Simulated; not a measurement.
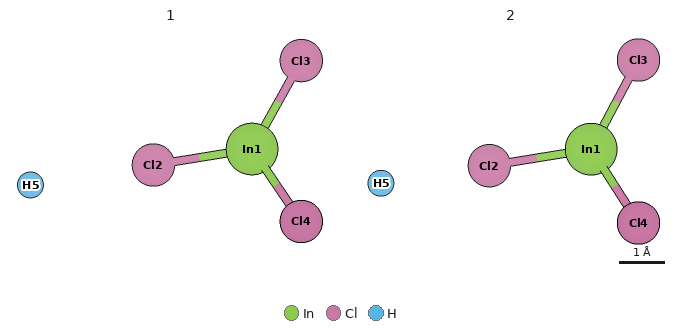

Two geometries of InHCl$_{3}$ (multiplicity 2), drawn at one scale. One is the start of a relaxation, the other its converged end. A ball-and-stick model, seen at a tilt.

Computed with an electronic-structure code, UKS B3LYP-D4/def2-SVP. (collinear spin; force threshold 0.03 eV/Å; at most 50 steps)

> Which geometry has the lower energy?

Structure 1 is the relaxed one. The run was meant to prepare an end point of a later path (reaction) calculation, from a guessed geometry; whether the relaxed structure still is that end point isn't judged here. The energy falls by 0.041 eV in 5 geometry steps. Largest force component: 0.85 eV/Å at the start, 0.0026 eV/Å at the end. The atom that moves furthest after the best rigid fit is H5 (0.25 Å). By element the largest moves are H 0.25 Å, Cl 0.10 Å, In 0.02 Å. Some distances before and after: In1–Cl2 2.414 → 2.339 Å. Bond angles that change, for instance: Cl3–In1–Cl4 122.6° → 120.1°.

Limits of the set-up: the start holds two separate molecules, 2.6 Å apart at their closest, whose relative position is a soft coordinate.

Timing: the B3LYP-D4/def2-SVP relaxation behind this (5 atoms in its input) took 23 s of wall time on 2 threads of Arm Neoverse V1, with a peak memory of 0.28 GiB. The host was shared with other jobs. The program was a development build.
